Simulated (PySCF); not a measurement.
```xyz
17

C    -0.1896    1.4896   -0.6897
C    -0.0795    0.1045   -0.0550
C    -0.6229   -0.9658   -1.0082
C    -0.8430    0.0630    1.2735
C     1.3834   -0.2035    0.2251
O     2.3120    0.5210   -0.0118
O     1.5540   -1.4105    0.7848
H     0.2151    2.2457   -0.0219
H     0.3730    1.5272   -1.6190
H    -1.2306    1.7236   -0.8976
H    -0.0732   -0.9552   -1.9469
H    -1.6715   -0.7703   -1.2193
H    -0.5331   -1.9531   -0.5625
H    -0.7516   -0.9171    1.7338
H    -1.8959    0.2717    1.0993
H    -0.4511    0.8102    1.9601
H     2.4973   -1.5691    0.9453
```

Geometry: GFN2-xTB, NEB image 0 of 0 to 8.

Computed with PySCF, PBE0/pcSseg-1, SCF density, gas phase, non-relativistic.

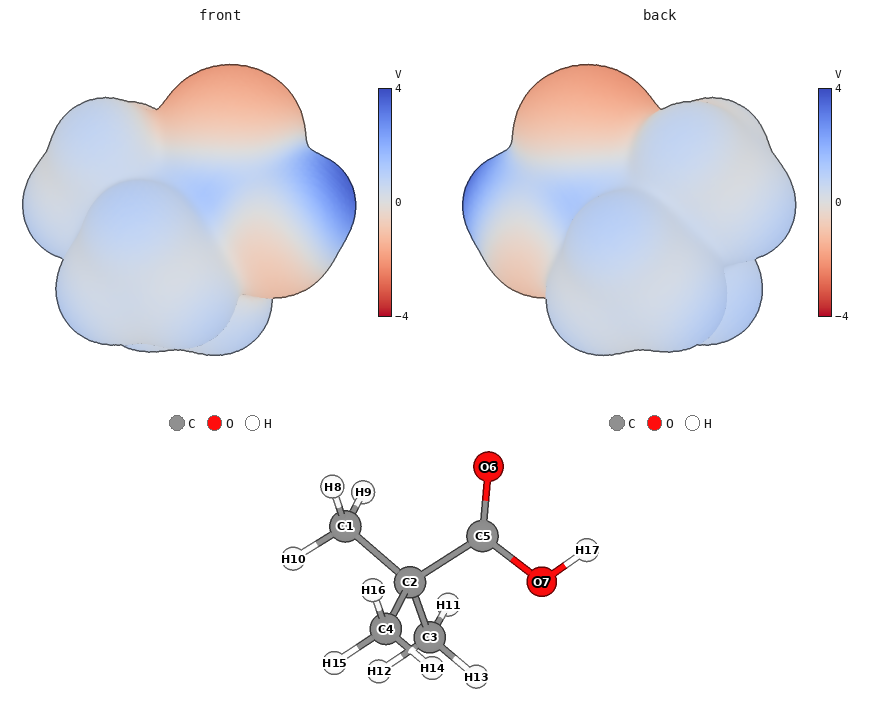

C5H10O2 (pivalic acid). The molecular electrostatic potential painted on the density surface at 0.004 e/bohr³, seen from the front and from behind; red is negative and blue positive. The bare structure is drawn below in the same view.

Describe the electrostatic potential map.

The most negative region (about −1.9 V) lies over O6, the most positive (about +3.3 V) over H17. O6 is a likely acceptor of a hydrogen bond.

How polar is the molecule by this calculation?

Its dipole moment is 1.75 D.

Timing: the PBE0/pcSseg-1 NMR shielding run behind this (17 atoms in its input) took 85 s of wall time on one thread of Intel Xeon at 2.5 GHz, with a peak memory of 0.77 GiB. The host was shared with other jobs, which can slow a run.
